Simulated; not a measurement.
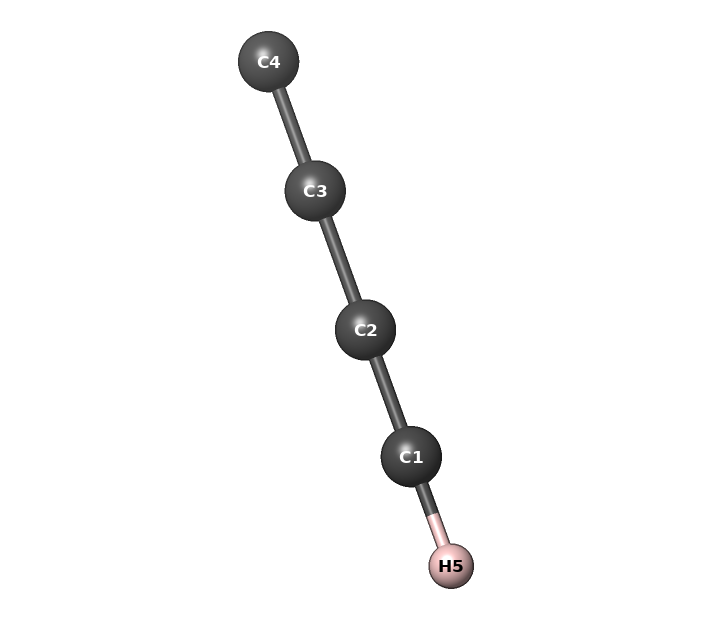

Atoms carry their numbers in the input. The species has charge −1 and is a spin singlet. Computed geometry: PBE-D4/def2-SVPD optimisation. No frequency run is at hand to confirm it as a minimum.

Give the bond lengths.

| bond | length (Å) |
| --- | --- |
| C1–C2 | 1.245 |
| C1–H5 | 1.076 |
| C2–C3 | 1.365 |
| C3–C4 | 1.270 |

The run behind this (5 atoms in its input) needed 5.5 s of wall time on 2 threads of Arm Neoverse V2. The host was shared, and the program was a development build.
